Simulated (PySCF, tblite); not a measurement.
# C2H6NO+, a complex of two parts as drawn: NMR shifts, interaction energy, spin-spin couplings and electronic excitations, part 2 of 3

tblite 0.8.0 and PySCF 2.14.0. Atoms count from 0, parts from 1. Earlier steps stand in the parts before.

## Step 5: Counterpoise and decomposition: wB97M-D3(BJ)/def2-TZVPD

The job: settings as JSON, then the geometry in Å.

```
{"job": {"kind": "inter", "xc": "wB97M-D3(BJ)", "basis": "def2-TZVPD", "pairs": false}, "charge": 1, "multiplicity": 1, "parts": [{"atoms": "0-3", "charge": 1, "multiplicity": 1}, {"atoms": "4-9", "charge": 0, "multiplicity": 1}]}
O     -0.023635     0.172604     0.097818
H      0.067269    -0.533417    -1.077497
H     -0.833848     0.548020     0.460047
H      0.717320     0.393075     0.673246
C      0.281383    -2.397451    -4.273108
C      0.198839    -1.679747    -3.031203
N      0.137175    -1.108651    -2.038761
H     -0.686892    -2.875920    -4.482677
H      0.529722    -1.695483    -5.083066
H      1.064455    -3.166511    -4.196927
```

Method: wB97M-D3(BJ)/def2-TZVPD interaction energy, counterpoise and uncorrected, gas phase.

What it wrote:

```text
part 1, own basis, geometry of the cluster
coarse grid: 12600 points
cycle   1  E = -76.6556783478  dE =  2.025e-01  |g| = 3.068e-01  |ddm| = 9.991e-01
cycle   2  E = -76.6678361153  dE = -1.216e-02  |g| = 2.408e-01  |ddm| = 2.460e-01
cycle   3  E = -76.6765357698  dE = -8.700e-03  |g| = 4.775e-02  |ddm| = 9.433e-02
cycle   4  E = -76.6769702246  dE = -4.345e-04  |g| = 3.509e-03  |ddm| = 2.495e-02
cycle   5  E = -76.6769740930  dE = -3.868e-06  |g| = 5.643e-04  |ddm| = 2.659e-03
final grid: 27328 points
cycle   6  E = -76.6769517423  dE = -1.138e-07  |g| = 2.391e-04  |ddm| = 5.369e-04
cycle   7  E = -76.6769517510  dE = -8.701e-09  |g| = 2.256e-04  |ddm| = 1.970e-04
cycle   8  E = -76.6769517589  dE = -7.838e-09  |g| = 2.788e-05  |ddm| = 8.144e-05
cycle   9  E = -76.6769517593  dE = -4.173e-10  |g| = 7.652e-06  |ddm| = 2.942e-05
converged SCF energy = -76.6769517593

part 2, own basis, geometry of the cluster
coarse grid: 22896 points
cycle   1  E = -132.7761638597  dE =  3.217e-01  |g| = 4.854e-01  |ddm| = 1.988e+00
cycle   2  E = -132.7199524598  dE =  5.621e-02  |g| = 7.691e-01  |ddm| = 1.286e+00
cycle   3  E = -132.8398804261  dE = -1.199e-01  |g| = 3.768e-02  |ddm| = 5.689e-01
cycle   4  E = -132.8402743273  dE = -3.939e-04  |g| = 1.024e-02  |ddm| = 8.721e-02
cycle   5  E = -132.8403055582  dE = -3.123e-05  |g| = 2.828e-03  |ddm| = 2.363e-02
cycle   6  E = -132.8403086019  dE = -3.044e-06  |g| = 6.817e-04  |ddm| = 9.500e-03
final grid: 49528 points
cycle   7  E = -132.8402959517  dE = -1.212e-07  |g| = 6.345e-04  |ddm| = 4.337e-03
cycle   8  E = -132.8402958755  dE =  7.623e-08  |g| = 9.519e-04  |ddm| = 8.524e-04
cycle   9  E = -132.8402960485  dE = -1.731e-07  |g| = 5.851e-05  |ddm| = 6.056e-04
cycle  10  E = -132.8402960496  dE = -1.084e-09  |g| = 3.060e-05  |ddm| = 1.320e-04
cycle  11  E = -132.8402960499  dE = -3.326e-10  |g| = 2.536e-06  |ddm| = 1.022e-04
converged SCF energy = -132.8402960499

part 1, own basis, relaxed alone
coarse grid: 12600 points
cycle   1  E = -76.7253363757  dE =  3.533e-01  |g| = 2.944e-01  |ddm| = 1.018e+00
cycle   2  E = -76.7440906299  dE = -1.875e-02  |g| = 1.151e-01  |ddm| = 2.025e-01
cycle   3  E = -76.7457147168  dE = -1.624e-03  |g| = 5.332e-02  |ddm| = 5.507e-02
cycle   4  E = -76.7461410283  dE = -4.263e-04  |g| = 8.055e-03  |ddm| = 2.337e-02
cycle   5  E = -76.7461518402  dE = -1.081e-05  |g| = 7.973e-04  |ddm| = 3.119e-03
cycle   6  E = -76.7461520161  dE = -1.759e-07  |g| = 6.010e-05  |ddm| = 8.219e-04
final grid: 27328 points
cycle   7  E = -76.7461528794  dE = -4.368e-09  |g| = 5.386e-05  |ddm| = 3.574e-04
cycle   8  E = -76.7461528796  dE = -1.927e-10  |g| = 4.991e-05  |ddm| = 6.091e-05
cycle   9  E = -76.7461528799  dE = -3.608e-10  |g| = 2.730e-06  |ddm| = 1.755e-05
converged SCF energy = -76.7461528799

part 2, own basis, relaxed alone
coarse grid: 22896 points
cycle   1  E = -132.7760185339  dE =  2.822e-01  |g| = 4.863e-01  |ddm| = 1.963e+00
cycle   2  E = -132.7151233272  dE =  6.090e-02  |g| = 7.838e-01  |ddm| = 1.243e+00
cycle   3  E = -132.8401644922  dE = -1.250e-01  |g| = 3.841e-02  |ddm| = 5.604e-01
cycle   4  E = -132.8405788754  dE = -4.144e-04  |g| = 9.221e-03  |ddm| = 8.793e-02
cycle   5  E = -132.8406065718  dE = -2.770e-05  |g| = 2.923e-03  |ddm| = 2.298e-02
cycle   6  E = -132.8406096582  dE = -3.086e-06  |g| = 7.170e-04  |ddm| = 8.854e-03
final grid: 49528 points
cycle   7  E = -132.8405934560  dE = -1.323e-07  |g| = 6.574e-04  |ddm| = 5.400e-03
cycle   8  E = -132.8405933726  dE =  8.331e-08  |g| = 9.920e-04  |ddm| = 9.342e-04
cycle   9  E = -132.8405935614  dE = -1.887e-07  |g| = 6.569e-05  |ddm| = 6.181e-04
cycle  10  E = -132.8405935627  dE = -1.318e-09  |g| = 3.348e-05  |ddm| = 1.336e-04
cycle  11  E = -132.8405935631  dE = -4.120e-10  |g| = 3.173e-06  |ddm| = 1.140e-04
converged SCF energy = -132.8405935631

cluster
final grid: 76848 points
cycle   1  E = -209.6262451387  dE = -1.417e-01  |g| = 3.744e-01  |ddm| = 1.948e+00
cycle   2  E = -209.6045129032  dE =  2.173e-02  |g| = 5.228e-01  |ddm| = 6.513e-01
cycle   3  E = -209.6585486566  dE = -5.404e-02  |g| = 3.126e-02  |ddm| = 2.879e-01
cycle   4  E = -209.6589133346  dE = -3.647e-04  |g| = 8.975e-03  |ddm| = 8.596e-02
cycle   5  E = -209.6589420179  dE = -2.868e-05  |g| = 2.339e-03  |ddm| = 2.692e-02
cycle   6  E = -209.6589435377  dE = -1.520e-06  |g| = 5.454e-04  |ddm| = 4.593e-03
cycle   7  E = -209.6589436282  dE = -9.046e-08  |g| = 2.338e-04  |ddm| = 9.622e-04
cycle   8  E = -209.6589436390  dE = -1.080e-08  |g| = 5.917e-05  |ddm| = 2.692e-04
cycle   9  E = -209.6589436399  dE = -9.267e-10  |g| = 1.637e-05  |ddm| = 9.075e-05
converged SCF energy = -209.6589436399

part 1 in the basis of the cluster
final grid: 76848 points
cycle   1  E = -76.6772417216  dE = -2.908e-04  |g| = 2.879e-03  |ddm| = 7.680e-01
cycle   2  E = -76.6772444052  dE = -2.684e-06  |g| = 3.714e-04  |ddm| = 9.293e-02
cycle   3  E = -76.6772444576  dE = -5.240e-08  |g| = 1.649e-04  |ddm| = 1.173e-02
cycle   4  E = -76.6772444617  dE = -4.107e-09  |g| = 4.231e-05  |ddm| = 2.007e-04
cycle   5  E = -76.6772444620  dE = -3.328e-10  |g| = 2.721e-06  |ddm| = 1.236e-04
converged SCF energy = -76.6772444620

part 2 in the basis of the cluster
final grid: 76848 points
cycle   1  E = -132.8404119040  dE = -1.164e-04  |g| = 1.896e-03  |ddm| = 8.983e-01
cycle   2  E = -132.8404144819  dE = -2.578e-06  |g| = 3.538e-04  |ddm| = 9.503e-02
cycle   3  E = -132.8404146080  dE = -1.261e-07  |g| = 7.781e-05  |ddm| = 1.418e-02
cycle   4  E = -132.8404146089  dE = -8.509e-10  |g| = 7.923e-05  |ddm| = 4.851e-04
cycle   5  E = -132.8404146101  dE = -1.286e-09  |g| = 8.031e-06  |ddm| = 1.810e-04
cycle   6  E = -132.8404146102  dE = -1.728e-11  |g| = 1.694e-06  |ddm| = 4.364e-05
converged SCF energy = -132.8404146102

Interaction energy (kcal/mol)
  counterpoise      -89.488
  uncorrected       -89.747
  dispersion part    -0.830
  deformation        43.453
  binding           -46.035

Decomposition of the uncorrected value (kcal/mol)
  electrostatic     -43.619
  Pauli              64.126
  orbital          -109.423
  dispersion         -0.830

Charge of each part in the cluster: 0.765 0.235
```

It took 42 s on 1 thread of Arm Neoverse V2, shared host; peak memory 0.64 GiB.

Contacts at this geometry (a selection, picked against the atoms' radii; other short pairs can be missing):

```tsv
atoms	distance (Å)	kind (by distance and angle)	angle (°)
H1···N6	1.12	bonding distance	–
```

The decomposition goes in steps from the parts' own densities: electrostatics between them unchanged, then the rise on making their orbitals orthogonal (called Pauli here; it holds the exchange-correlation between the parts too, so it can be small or negative at long range), then orbital relaxation, then the dispersion term. Charges of the parts share the cluster's density out in proportion to the parts' own densities.

The SCF energies in the log hold no dispersion term; the tabulated energies do.

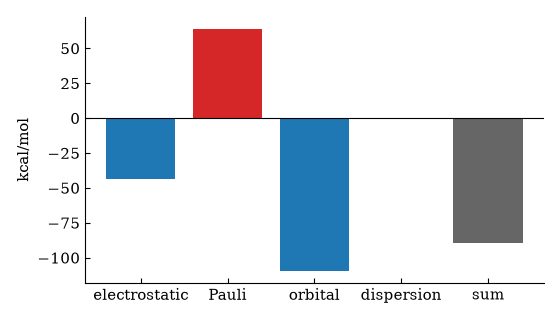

The terms of the uncorrected interaction energy.

The parts:

```tsv
part	SMILES	deformation (kcal/mol)	HOMO alone (eV)	charge in the cluster (e)
1	[OH3+]	43.29	-23.29	0.765
2	CC#N	0.17	-11.87	0.235
```

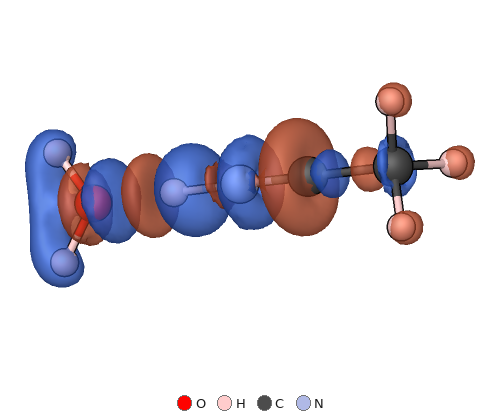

Density of the cluster less that of its parts, at ±0.04 e/Å³ (gain blue, loss red).

At this geometry H1 has moved to N6 of another part (1.12 Å), so this energy is mostly that of cutting a chemical bond between strained fragments, not an intermolecular interaction.

## Step 6: Counterpoise and decomposition: PBE0-D3(BJ)/def2-TZVPD

The job: settings as JSON, then the geometry in Å.

```
{"job": {"kind": "inter", "xc": "PBE0", "basis": "def2-TZVPD", "disp": "d3bj"}, "charge": 1, "multiplicity": 1, "parts": [{"atoms": "0-3", "charge": 1, "multiplicity": 1}, {"atoms": "4-9", "charge": 0, "multiplicity": 1}]}
O     -0.023635     0.172604     0.097818
H      0.067269    -0.533417    -1.077497
H     -0.833848     0.548020     0.460047
H      0.717320     0.393075     0.673246
C      0.281383    -2.397451    -4.273108
C      0.198839    -1.679747    -3.031203
N      0.137175    -1.108651    -2.038761
H     -0.686892    -2.875920    -4.482677
H      0.529722    -1.695483    -5.083066
H      1.064455    -3.166511    -4.196927
```

With the program's defaults for keys left out, this is: PBE0-D3(BJ)/def2-TZVPD interaction energy, counterpoise and uncorrected, gas phase.

What it wrote:

```text
part 1, own basis, geometry of the cluster
coarse grid: 2952 points
cycle   1  E = -76.5554103749  dE =  2.750e-01  |g| = 4.018e-01  |ddm| = 1.002e+00
cycle   2  E = -76.5333327968  dE =  2.208e-02  |g| = 5.528e-01  |ddm| = 3.783e-01
cycle   3  E = -76.5857397958  dE = -5.241e-02  |g| = 3.598e-02  |ddm| = 2.132e-01
cycle   4  E = -76.5859744646  dE = -2.347e-04  |g| = 1.841e-03  |ddm| = 1.609e-02
cycle   5  E = -76.5859751925  dE = -7.279e-07  |g| = 6.642e-04  |ddm| = 1.163e-03
final grid: 27328 points
cycle   6  E = -76.5846627430  dE = -1.965e-05  |g| = 2.115e-03  |ddm| = 7.219e-03
cycle   7  E = -76.5846621016  dE =  6.414e-07  |g| = 2.887e-03  |ddm| = 1.825e-03
cycle   8  E = -76.5846634934  dE = -1.392e-06  |g| = 1.535e-04  |ddm| = 1.087e-03
cycle   9  E = -76.5846634970  dE = -3.607e-09  |g| = 1.427e-05  |ddm| = 5.731e-05
cycle  10  E = -76.5846634971  dE = -5.338e-11  |g| = 2.463e-06  |ddm| = 9.208e-06
converged SCF energy = -76.5846634971

part 2, own basis, geometry of the cluster
coarse grid: 5096 points
cycle   1  E = -132.6055262197  dE =  2.551e-01  |g| = 4.104e-01  |ddm| = 2.051e+00
cycle   2  E = -132.4725320464  dE =  1.330e-01  |g| = 8.861e-01  |ddm| = 1.250e+00
cycle   3  E = -132.6466503549  dE = -1.741e-01  |g| = 8.106e-02  |ddm| = 6.630e-01
cycle   4  E = -132.6481054191  dE = -1.455e-03  |g| = 2.663e-02  |ddm| = 9.265e-02
cycle   5  E = -132.6482704029  dE = -1.650e-04  |g| = 3.254e-03  |ddm| = 2.479e-02
cycle   6  E = -132.6482726564  dE = -2.254e-06  |g| = 1.076e-03  |ddm| = 3.718e-03
final grid: 49528 points
cycle   7  E = -132.6413865924  dE = -2.178e-05  |g| = 4.819e-03  |ddm| = 9.972e-02
cycle   8  E = -132.6413867175  dE = -1.251e-07  |g| = 4.739e-03  |ddm| = 7.885e-03
cycle   9  E = -132.6413919326  dE = -5.215e-06  |g| = 2.248e-04  |ddm| = 3.395e-03
cycle  10  E = -132.6413919382  dE = -5.589e-09  |g| = 1.680e-04  |ddm| = 3.385e-04
cycle  11  E = -132.6413919427  dE = -4.535e-09  |g| = 8.914e-05  |ddm| = 1.700e-04
cycle  12  E = -132.6413919444  dE = -1.688e-09  |g| = 7.811e-06  |ddm| = 5.185e-05
cycle  13  E = -132.6413919444  dE = -1.353e-11  |g| = 6.085e-07  |ddm| = 8.773e-06
converged SCF energy = -132.6413919444

part 1, own basis, relaxed alone
coarse grid: 2952 points
cycle   1  E = -76.6399977978  dE =  3.689e-01  |g| = 3.360e-01  |ddm| = 1.017e+00
cycle   2  E = -76.6419824683  dE = -1.985e-03  |g| = 3.294e-01  |ddm| = 2.490e-01
cycle   3  E = -76.6585659592  dE = -1.658e-02  |g| = 5.372e-02  |ddm| = 1.346e-01
cycle   4  E = -76.6590189366  dE = -4.530e-04  |g| = 5.067e-03  |ddm| = 2.174e-02
cycle   5  E = -76.6590226709  dE = -3.734e-06  |g| = 2.376e-04  |ddm| = 1.797e-03
final grid: 27328 points
cycle   6  E = -76.6553027664  dE = -2.407e-05  |g| = 9.973e-04  |ddm| = 9.022e-03
cycle   7  E = -76.6553028774  dE = -1.110e-07  |g| = 2.897e-04  |ddm| = 5.769e-04
cycle   8  E = -76.6553028845  dE = -7.068e-09  |g| = 1.894e-04  |ddm| = 1.597e-04
cycle   9  E = -76.6553028897  dE = -5.231e-09  |g| = 4.682e-05  |ddm| = 8.249e-05
cycle  10  E = -76.6553028900  dE = -3.461e-10  |g| = 2.678e-06  |ddm| = 1.763e-05
converged SCF energy = -76.6553028900

part 2, own basis, relaxed alone
coarse grid: 5096 points
cycle   1  E = -132.6062951341  dE =  2.215e-01  |g| = 4.080e-01  |ddm| = 2.043e+00
cycle   2  E = -132.4644755040  dE =  1.418e-01  |g| = 9.064e-01  |ddm| = 1.198e+00
cycle   3  E = -132.6471177417  dE = -1.826e-01  |g| = 7.693e-02  |ddm| = 6.438e-01
cycle   4  E = -132.6484119580  dE = -1.294e-03  |g| = 2.711e-02  |ddm| = 8.671e-02
cycle   5  E = -132.6485834562  dE = -1.715e-04  |g| = 3.396e-03  |ddm| = 2.446e-02
cycle   6  E = -132.6485859486  dE = -2.492e-06  |g| = 1.081e-03  |ddm| = 3.771e-03
final grid: 49528 points
cycle   7  E = -132.6415648280  dE = -2.234e-05  |g| = 4.792e-03  |ddm| = 9.451e-02
cycle   8  E = -132.6415649163  dE = -8.830e-08  |g| = 4.708e-03  |ddm| = 7.329e-03
cycle   9  E = -132.6415700857  dE = -5.169e-06  |g| = 3.664e-04  |ddm| = 3.245e-03
cycle  10  E = -132.6415700900  dE = -4.331e-09  |g| = 3.499e-04  |ddm| = 4.763e-04
cycle  11  E = -132.6415701147  dE = -2.467e-08  |g| = 7.051e-05  |ddm| = 2.237e-04
cycle  12  E = -132.6415701158  dE = -1.129e-09  |g| = 6.737e-06  |ddm| = 5.949e-05
cycle  13  E = -132.6415701158  dE = -1.117e-11  |g| = 7.298e-07  |ddm| = 1.136e-05
converged SCF energy = -132.6415701158

cluster
final grid: 76848 points
cycle   1  E = -209.3029526070  dE = -1.051e-01  |g| = 5.512e-01  |ddm| = 1.852e+00
cycle   2  E = -209.0152857013  dE =  2.877e-01  |g| = 1.280e+00  |ddm| = 1.079e+00
cycle   3  E = -209.3732197199  dE = -3.579e-01  |g| = 4.758e-02  |ddm| = 6.847e-01
cycle   4  E = -209.3736257164  dE = -4.060e-04  |g| = 1.276e-02  |ddm| = 8.434e-02
cycle   5  E = -209.3736517151  dE = -2.600e-05  |g| = 6.279e-03  |ddm| = 1.578e-02
cycle   6  E = -209.3736594515  dE = -7.736e-06  |g| = 1.550e-03  |ddm| = 5.751e-03
cycle   7  E = -209.3736598133  dE = -3.617e-07  |g| = 4.356e-04  |ddm| = 1.182e-03
cycle   8  E = -209.3736598525  dE = -3.925e-08  |g| = 7.991e-05  |ddm| = 5.476e-04
cycle   9  E = -209.3736598539  dE = -1.413e-09  |g| = 2.073e-05  |ddm| = 1.214e-04
cycle  10  E = -209.3736598540  dE = -9.976e-11  |g| = 2.846e-06  |ddm| = 3.216e-05
converged SCF energy = -209.3736598540

part 1 in the basis of the cluster
final grid: 76848 points
cycle   1  E = -76.5849970278  dE = -3.343e-04  |g| = 1.403e-03  |ddm| = 8.723e-01
cycle   2  E = -76.5849975086  dE = -4.807e-07  |g| = 2.912e-04  |ddm| = 3.562e-02
cycle   3  E = -76.5849975024  dE =  6.164e-09  |g| = 3.768e-04  |ddm| = 1.456e-03
cycle   4  E = -76.5849975266  dE = -2.415e-08  |g| = 3.250e-05  |ddm| = 1.668e-04
cycle   5  E = -76.5849975268  dE = -2.115e-10  |g| = 2.238e-06  |ddm| = 2.882e-05
converged SCF energy = -76.5849975268

part 2 in the basis of the cluster
final grid: 76848 points
cycle   1  E = -132.6415044582  dE = -1.122e-04  |g| = 6.014e-04  |ddm| = 1.025e+00
cycle   2  E = -132.6415046589  dE = -2.007e-07  |g| = 1.479e-04  |ddm| = 2.612e-02
cycle   3  E = -132.6415046593  dE = -3.581e-10  |g| = 1.588e-04  |ddm| = 9.128e-04
cycle   4  E = -132.6415046636  dE = -4.348e-09  |g| = 7.626e-05  |ddm| = 1.714e-04
cycle   5  E = -132.6415046649  dE = -1.248e-09  |g| = 2.989e-06  |ddm| = 5.518e-05
cycle   6  E = -132.6415046649  dE = -1.762e-12  |g| = 1.303e-06  |ddm| = 1.215e-05
converged SCF energy = -132.6415046649

Interaction energy (kcal/mol)
  counterpoise      -92.896
  uncorrected       -93.177
  dispersion part    -0.554
  deformation        44.371
  binding           -48.525

Decomposition of the uncorrected value (kcal/mol)
  electrostatic     -44.699
  Pauli              62.372
  orbital          -110.296
  dispersion         -0.554

Charge of each part in the cluster: 0.762 0.238
```

It took 18 s on 1 thread of Arm Neoverse V2, shared host; peak memory 0.64 GiB.

Counterpoise interaction energy: -92.90 kcal/mol.

At this geometry H1 has moved to N6 of another part (1.12 Å), so this energy is mostly that of cutting a chemical bond between strained fragments, not an intermolecular interaction.

(Part 2 of 3 ends here.)
